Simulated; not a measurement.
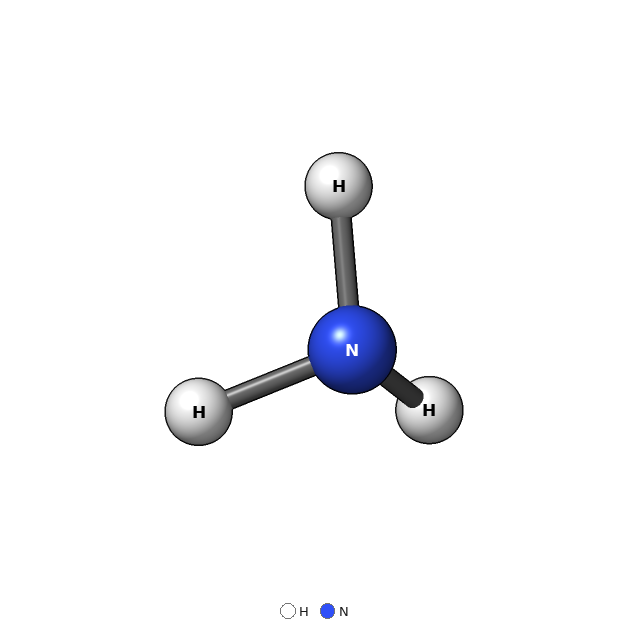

Harmonic vibrations computed with RKS PBE0-D4/def2-TZVP at a stationary point of the same level.

Q: How many imaginary frequencies does it have?

A: A minimum: no imaginary frequency, and the lowest mode lies at 1031 cm⁻¹.

Q: How many vibrational modes are there, and where do they lie?

A: 6 modes: 1031, 1669, 1670, 3502, 3631, 3632 cm⁻¹.

Cost: the PBE0-D4/def2-TZVP vibrational analysis behind this (4 atoms in its input) took 2.3 s of wall time on 4 threads of Arm Neoverse V2. The host was shared with other jobs. The program was a development build.
